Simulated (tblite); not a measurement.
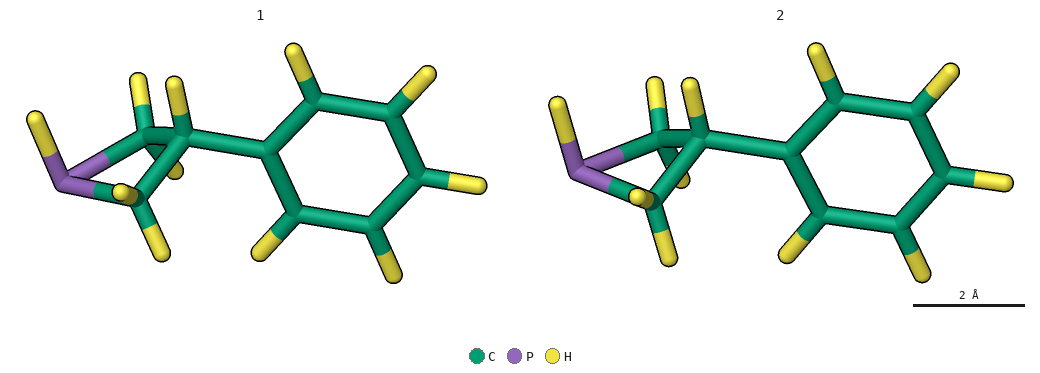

Two geometries of C9H11P, drawn at one scale. One is the start of a relaxation, the other its converged end. Style: stick. Shown at a tilt.

Theory: tblite, GFN2-xTB geometry optimisation, gas phase. 

Which geometry has the lower energy?

Answer. Structure 1 is the relaxed one. After 55 geometry steps the energy has fallen by 0.391 eV. The atom that moves furthest after the best rigid fit is an H atom (0.31 Å). By element the largest moves are H 0.31 Å, P 0.27 Å, C 0.13 Å. Some distances before and after: C–C 1.598 → 1.499 Å, C–P 1.844 → 1.876 Å, C–C 1.407 → 1.383 Å, C–C 1.566 → 1.542 Å. Bond angles that change, for instance: C–P–H 98.7° → 93.9°, P–C–H 112.2° → 116.8°, C–P–H 98.1° → 93.9°.
